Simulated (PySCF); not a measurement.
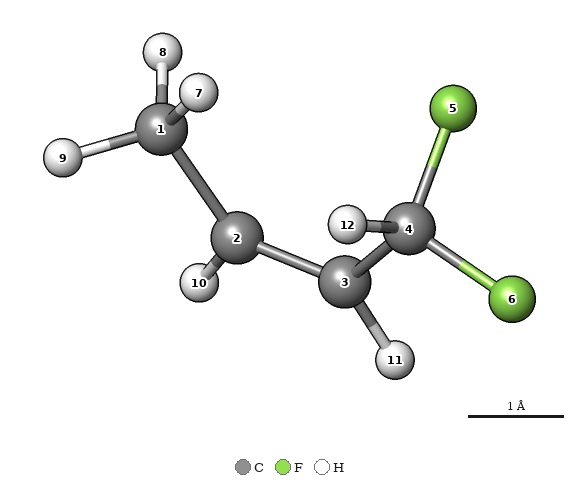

The structure as given in the input (ball-and-stick view, seen at a tilt; atoms are numbered from 1 in the order of the input). Bond lengths as drawn: C–C 1.32 to 1.50 Å, C–F 1.35 to 1.36 Å and C–H 1.08 to 1.10 Å.

# C4H6F2 (charge +2): NMR shielding calculation

C4H6F2, charge +2, computed with GIAO PBE0/def2-SVPD NMR shielding, non-relativistic, gas phase (PySCF 2.14.0).

Some settings of this run were made unusual or wrong on purpose. The geometry comes from this level: GFN2-xTB. Figures and captions count atoms from 1; the log counts them from 0 in places.

### The program's output
```
final grid: 100272 points
cycle   1  E = -353.8136053158  dE =  1.837e+00  |g| = 9.154e-01  |ddm| = 5.858e+00
cycle   2  E = -351.8693755458  dE =  1.944e+00  |g| = 2.871e+00  |ddm| = 6.500e+00
cycle   3  E = -353.9222312038  dE = -2.053e+00  |g| = 6.421e-01  |ddm| = 4.632e+00
cycle   4  E = -354.0294757895  dE = -1.072e-01  |g| = 1.989e-01  |ddm| = 1.440e+00
cycle   5  E = -354.0382220129  dE = -8.746e-03  |g| = 1.275e-01  |ddm| = 6.058e-01
cycle   6  E = -354.0421500587  dE = -3.928e-03  |g| = 3.387e-02  |ddm| = 2.905e-01
cycle   7  E = -354.0421684924  dE = -1.843e-05  |g| = 3.620e-02  |ddm| = 1.116e-01
cycle   8  E = -354.0424925079  dE = -3.240e-04  |g| = 1.379e-02  |ddm| = 5.236e-02
cycle   9  E = -354.0425621378  dE = -6.963e-05  |g| = 6.697e-03  |ddm| = 4.225e-02
cycle  10  E = -354.0425771879  dE = -1.505e-05  |g| = 1.975e-03  |ddm| = 1.521e-02
cycle  11  E = -354.0425832834  dE = -6.096e-06  |g| = 1.369e-03  |ddm| = 1.582e-02
cycle  12  E = -354.0425860630  dE = -2.780e-06  |g| = 2.538e-04  |ddm| = 1.580e-02
cycle  13  E = -354.0425861698  dE = -1.067e-07  |g| = 1.522e-04  |ddm| = 2.843e-03
cycle  14  E = -354.0425861837  dE = -1.396e-08  |g| = 5.562e-05  |ddm| = 7.752e-04
cycle  15  E = -354.0425861853  dE = -1.525e-09  |g| = 3.523e-05  |ddm| = 3.687e-04
cycle  16  E = -354.0425861860  dE = -7.639e-10  |g| = 1.435e-05  |ddm| = 1.157e-04
converged SCF energy = -354.0425861860

GIAO shielding tensors (ppm)
atom      isotropic    diamagn.    paramagn.     s11        s22        s33       span
  0 C        1.778     294.023    -292.245   -208.902     -6.382    220.619    429.522
  1 C     -149.255     275.557    -424.812   -605.239    -77.657    235.131    840.370
  2 C     -137.626     277.728    -415.354   -718.522     39.924    265.719    984.241
  3 C       21.298     247.029    -225.731    -47.949     47.660     64.183    112.132
  4 F     -439.094     462.811    -901.905  -1557.369   -232.058    472.145   2029.514
  5 F     -347.914     456.457    -804.372   -799.662   -535.117    291.036   1090.698
  6 H       22.295      37.750     -15.455     13.642     23.741     29.502     15.860
  7 H       26.609      20.489       6.120     21.388     22.426     36.012     14.625
  8 H       21.363      18.941       2.422     15.559     21.810     26.720     11.161
  9 H       16.725      32.185     -15.460      2.409     20.851     26.915     24.505
 10 H       10.977      29.824     -18.847    -16.600     23.183     26.348     42.948
 11 H       21.616      24.347      -2.731     15.030     22.581     27.237     12.207
```

This output came from the following input.

### The input
```
{"job": {"kind": "nmr", "xc": "PBE0", "basis": "def2-SVPD", "pop": false, "scf": {"max_cycle": 89}}, "charge": 2, "multiplicity": 1}
C      1.559406    -0.353483    -0.116456
C      0.607624     0.736764    -0.464732
C     -0.692192     0.756784    -0.211801
C     -1.434898    -0.339569     0.490953
F     -1.466264    -1.487453    -0.244661
F     -2.728989     0.011673     0.685325
H      1.094640    -1.130919     0.481699
H      1.937216    -0.806426    -1.032680
H      2.412724     0.056223     0.422494
H      1.043026     1.576990    -0.988918
H     -1.316212     1.579845    -0.524551
H     -1.014882    -0.601117     1.477299
```

The first line tells a small driver script what to run in PySCF; the rest is the geometry in Å.

Run as:
```bash
OMP_NUM_THREADS=1 python <driver script> task.json out
```

### What the run reported

| quantity | value |
| --- | --- |
| outcome | converged |
| total energy | −354.042586 hartree |
| HOMO | −21.84 eV |
| LUMO | −19.98 eV |
| isotropic shielding, C | −149.3 to 21.3 ppm |
| isotropic shielding, F | −439.1 to −347.9 ppm |
| isotropic shielding, H | 11.0 to 26.6 ppm |
| hardware | 1 CPU thread, shared host |
| wall time | 15 s |
| peak memory | 0.77 GiB |

Some settings of this run were drawn to be unusual or wrong. It converged; results that depend on the unusual settings are not reference values.

Hardware used: one thread of Intel Xeon 6975P-C. The machine was shared with other jobs.
